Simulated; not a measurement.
**Run report: C2H9ClGaP, molecular dynamics (part 2 of 2)**

The same run, continued: C2H9ClGaP, SMILES [CH3][Ga-]([CH3])([PH3+])[Cl]; RKS PBE-d3bj/def2-SVP. The geometry comes from this level: PBE0-D4/def2-TZVP.

Geometry of the input (Å):
```
C  -1.8093  1.0603  0.1793
Ga 0.0824  0.6348  -0.1618
C  1.6212  0.8292  1.0510
P  0.0365  -1.9062  -0.6449
Cl 0.6430  0.8647  -2.3048
H  -2.1558  0.6266  1.1202
H  -1.9315  2.1444  0.2446
H  -2.4440  0.7012  -0.6322
H  2.5148  0.3695  0.6261
H  1.4222  0.3830  2.0280
H  1.8316  1.8907  1.2036
H  -0.2583  -2.9923  0.2117
H  1.2482  -2.3865  -1.1784
H  -0.8140  -2.2486  -1.7138
```

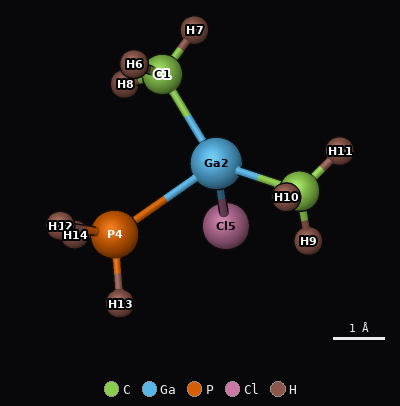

*The geometry at step 25 of the log (ball-and-stick view, seen at a tilt; atoms are numbered from 1 in the order of the input).*

```
Total energy: -76376.02316153 eV, -2806.7670816584 hartree
Atom 0 at    -1.559270     1.276443     0.262183 Å, force     1.173556     1.771353    -0.002920 eV/Å
Atom 1 at     0.347417     0.679233    -0.134579 Å, force    -1.299138     0.251394     0.176937 eV/Å
Atom 2 at     2.008765     0.803242     0.834503 Å, force     0.140418     2.287949     1.818400 eV/Å
Atom 3 at    -0.288893    -1.750939    -0.776796 Å, force    -0.283971    -0.404201    -0.453810 eV/Å
Atom 4 at     0.742944     0.853465    -2.292447 Å, force     0.172135     0.067148    -0.725517 eV/Å
Atom 5 at    -2.142144     0.430500     0.633823 Å, force    -0.424762    -0.083795     0.391070 eV/Å
Atom 6 at    -1.510213     2.195796     0.978266 Å, force    -0.315986    -1.458857    -0.711822 eV/Å
Atom 7 at    -1.974195     1.659026    -0.707852 Å, force     0.057363    -0.297615     0.384648 eV/Å
Atom 8 at     2.774321     0.199741     0.405306 Å, force     1.129556    -0.759885    -0.757210 eV/Å
Atom 9 at     1.962640     0.544683     1.925475 Å, force    -0.186600    -0.012403    -0.371743 eV/Å
Atom 10 at     2.374551     1.921877     0.838509 Å, force    -0.548849    -1.631110    -0.241366 eV/Å
Atom 11 at    -0.992669    -2.804510    -0.006647 Å, force     0.446399     0.413775    -0.601138 eV/Å
Atom 12 at     0.811903    -2.500985    -1.393890 Å, force    -0.740414     0.181642     0.245472 eV/Å
Atom 13 at    -1.205158    -1.585410    -1.934466 Å, force     0.680292    -0.325395     0.849000 eV/Å
Dipole moment:    -0.193870    -0.693442     0.340620 e Å
```

**Trajectory as extended XYZ (Å, eV, eV/Å), 7 of the 51 frames kept, from step=0 to step=50**
```
14
Properties=species:S:1:pos:R:3:forces:R:3 step=0 time_fs=0.0 energy=-76376.39407 temperature=278.6
C    -1.8093    1.0603    0.1793    0.3424  -0.1428  -0.0459
Ga    0.0824    0.6348   -0.1618   -0.0087   0.0747   0.0542
C     1.6212    0.8292    1.0510   -0.2943  -0.0999  -0.2077
P     0.0365   -1.9062   -0.6449   -0.0250   0.5991   0.2494
Cl    0.6430    0.8647   -2.3048    0.0557  -0.0001  -0.2180
H    -2.1558    0.6266    1.1202   -0.1704  -0.2188   0.4788
H    -1.9315    2.1444    0.2446   -0.0369   0.5464   0.0271
H    -2.4440    0.7012   -0.6322   -0.3157  -0.1829  -0.4195
H     2.5148    0.3695    0.6261    0.4516  -0.2332  -0.2252
H     1.4222    0.3830    2.0280   -0.1063  -0.2243   0.4948
H     1.8316    1.8907    1.2036    0.0873   0.5381   0.0601
H    -0.2583   -2.9923    0.2117   -0.0881  -0.3782   0.2436
H     1.2482   -2.3865   -1.1784    0.3567  -0.1592  -0.1677
H    -0.8140   -2.2486   -1.7138   -0.2482  -0.1188  -0.3242
14
Properties=species:S:1:pos:R:3:forces:R:3 step=8 time_fs=16.0 energy=-76376.19479 temperature=260.4
C    -1.7334    0.9898    0.2038   -1.3863   0.5464   0.3815
Ga    0.0932    0.6313   -0.1673    1.5357  -0.0416   0.4342
C     1.7319    0.8253    0.9565   -0.5861   1.4376   0.5796
P    -0.0475   -1.8794   -0.6528    0.2077  -1.0070   0.0410
Cl    0.6996    0.8698   -2.2542    0.0748   0.1355  -0.8702
H    -2.1153    0.5064    1.1377    0.1365   0.1379  -0.2685
H    -1.8594    2.1057    0.3225   -0.0758  -0.6017  -0.1426
H    -2.3392    0.6341   -0.6607   -0.0665   0.2282   0.2023
H     2.6185    0.5353    0.3790    0.2460  -0.2163  -0.0592
H     1.5894    0.1915    1.8679    0.3737   0.3839  -0.1193
H     1.8628    1.9598    1.2370   -0.2443  -1.7614  -0.2128
H    -0.5430   -2.8875    0.2861    0.1869   0.2748  -0.3601
H     1.1177   -2.6225   -1.1270   -0.4030   0.3679   0.2641
H    -0.8931   -2.2327   -1.7583    0.0007   0.1158   0.1299
14
Properties=species:S:1:pos:R:3:forces:R:3 step=17 time_fs=34.0 energy=-76376.07293 temperature=248.9
C    -1.8145    0.9949    0.2293    0.1353  -1.5008   0.4699
Ga    0.1654    0.6213   -0.1649   -0.8298  -0.0702   0.3622
C     1.8266    0.8118    0.8908    0.9081  -1.6073  -0.3446
P    -0.1493   -1.8789   -0.6563   -0.8413  -0.1676  -0.2145
Cl    0.7790    0.9148   -2.2779   -0.0505   0.0005  -0.2800
H    -2.1040    0.4051    1.1640    0.2539   0.3590  -0.7401
H    -1.9400    2.0305    0.5132   -0.0946   1.0070   0.0984
H    -2.5722    0.7447   -0.5659    0.6377   0.1077   0.2279
H     2.6662    0.7038    0.1465   -0.4287   0.1121   0.3341
H     2.1374    0.2270    1.7945   -0.5972  -0.3403  -0.4018
H     1.8677    1.7979    1.2702    0.0437   2.0583   0.4004
H    -0.8718   -2.8912    0.1319    0.4735   0.3761  -0.4160
H     0.9869   -2.6199   -1.1059   -0.1430  -0.1638  -0.0643
H    -0.9975   -1.8985   -1.8535    0.5329  -0.1705   0.5683
14
Properties=species:S:1:pos:R:3:forces:R:3 step=25 time_fs=50.0 energy=-76376.07935 temperature=269.7
C    -1.7788    1.0479    0.2873    0.8033  -0.0445  -0.2747
Ga    0.2081    0.6070   -0.1316   -0.3452   0.9074   0.0693
C     1.9616    0.8756    0.8306   -1.4582   0.1753   0.6797
P    -0.2100   -1.8476   -0.6663   -0.5113   0.3383   0.3858
Cl    0.8190    0.9268   -2.3150   -0.3408  -0.2034   0.2825
H    -2.1532    0.3491    1.0640    0.0248   0.2071   0.1485
H    -1.9538    2.1210    0.5762    0.1633  -0.5882  -0.0599
H    -2.3430    0.8292   -0.6396   -0.0648   0.1200  -0.0794
H     2.6686    0.6031    0.0556    0.7551   0.3162  -0.4525
H     2.0476    0.1123    1.6395    0.0585   0.5415   0.1579
H     1.9745    1.9671    1.1821    0.3551  -1.2738  -0.2951
H    -0.9396   -2.8952   -0.0214   -0.0342   0.0004   0.2239
H     0.7998   -2.6457   -1.1735    0.8637  -0.5461  -0.3798
H    -0.9979   -1.8084   -1.8299   -0.2693   0.0499  -0.4061
14
Properties=species:S:1:pos:R:3:forces:R:3 step=33 time_fs=66.0 energy=-76376.00234 temperature=233.2
C    -1.6062    1.0770    0.2817   -0.9215   0.2157  -0.8709
Ga    0.2214    0.6240   -0.1059    2.0686   0.0107  -0.7863
C     2.0219    0.8628    0.7578    0.5121   0.0399   0.5864
P    -0.2548   -1.8282   -0.7116    0.6164   1.0050   0.6803
Cl    0.8305    0.9100   -2.3139   -0.4671  -0.1048   0.2809
H    -2.1789    0.4275    0.9690    0.0830  -0.0664   0.0205
H    -1.6637    2.1160    0.6345   -0.0522   0.2916   0.2042
H    -2.0826    1.0703   -0.7454    0.0407  -0.0523   0.6991
H     2.9875    0.6737    0.2181   -0.7847  -0.3556  -0.4622
H     2.1066    0.2436    1.6817   -0.0903   0.2925   0.1020
H     2.1765    1.9370    1.0318   -0.4571  -0.1855   0.2402
H    -0.9847   -2.7188    0.0836   -0.3267  -0.6191   0.3744
H     0.6929   -2.6855   -1.2656    0.5898  -0.5392  -0.1784
H    -1.0902   -1.7873   -1.8047   -0.8112   0.0674  -0.8900
14
Properties=species:S:1:pos:R:3:forces:R:3 step=42 time_fs=84.0 energy=-76375.93669 temperature=225.2
C    -1.5545    1.1729    0.2198   -0.8787  -1.5110   0.0515
Ga    0.2946    0.6569   -0.1140   -0.3066  -0.1031  -0.7067
C     2.0031    0.8277    0.8022   -0.1054  -1.6323  -1.5509
P    -0.3014   -1.7874   -0.7480    0.2507  -0.7369  -0.9872
Cl    0.7937    0.8838   -2.3127   -0.0061  -0.0154   0.0287
H    -2.0723    0.3960    0.8711    0.2289   0.4759  -0.6616
H    -1.4932    2.0267    0.8480   -0.0295   1.5857   0.9732
H    -2.1728    1.4357   -0.6672    0.2090  -0.2582   0.1123
H     2.6265    0.4393   -0.0793    0.0077   0.0952   1.5204
H     2.1082    0.4378    1.8189    0.3497  -0.4403   0.0572
H     2.1173    1.8784    0.8029    0.4254   1.9612   0.1516
H    -0.9599   -2.7835    0.0242   -0.2591  -0.1239   0.2872
H     0.6751   -2.7507   -1.2883   -0.4417   0.6595   0.1358
H    -1.2463   -1.7988   -1.8746    0.5558   0.0437   0.5885
14
Properties=species:S:1:pos:R:3:forces:R:3 step=50 time_fs=100.0 energy=-76376.02312 temperature=354.7
C    -1.5593    1.2764    0.2622    1.1736   1.7714  -0.0029
Ga    0.3474    0.6792   -0.1346   -1.2991   0.2514   0.1769
C     2.0088    0.8032    0.8345    0.1404   2.2879   1.8184
P    -0.2889   -1.7509   -0.7768   -0.2840  -0.4042  -0.4538
Cl    0.7429    0.8535   -2.2924    0.1721   0.0671  -0.7255
H    -2.1421    0.4305    0.6338   -0.4248  -0.0838   0.3911
H    -1.5102    2.1958    0.9783   -0.3160  -1.4589  -0.7118
H    -1.9742    1.6590   -0.7079    0.0574  -0.2976   0.3846
H     2.7743    0.1997    0.4053    1.1296  -0.7599  -0.7572
H     1.9626    0.5447    1.9255   -0.1866  -0.0124  -0.3717
H     2.3746    1.9219    0.8385   -0.5488  -1.6311  -0.2414
H    -0.9927   -2.8045   -0.0066    0.4464   0.4138  -0.6011
H     0.8119   -2.5010   -1.3939   -0.7404   0.1816   0.2455
H    -1.2052   -1.5854   -1.9345    0.6803  -0.3254   0.8490
```

**Results in brief**

- outcome: finished
- mean temperature over the second half: 258 K
- trajectory: 50 steps, 100 fs
- ensemble: nvt_langevin
- temperature in the input: 300 K
- time step: 2 fs
- potential energy (last step): −76376.0232 eV
- mean-field energy (last step): −76375.6792 eV
- dispersion energy (last step): −0.3440 eV
- SCF solution under orbital rotations (last step): stable
- largest force (length of the vector) (last step): 2.926 eV/Å
- dipole moment (last step): 3.83 D
- wall time: 1.7 min (CPU time 6.3 min)
- peak memory: 0.6 GiB

**Notes**

So short a trajectory is not equilibrated. The logged temperature at the start can lie below the typed one, since it is counted over all degrees of freedom.

Hardware used: 4 threads of Arm Neoverse V2. The host was shared with other jobs. The program was a development build.
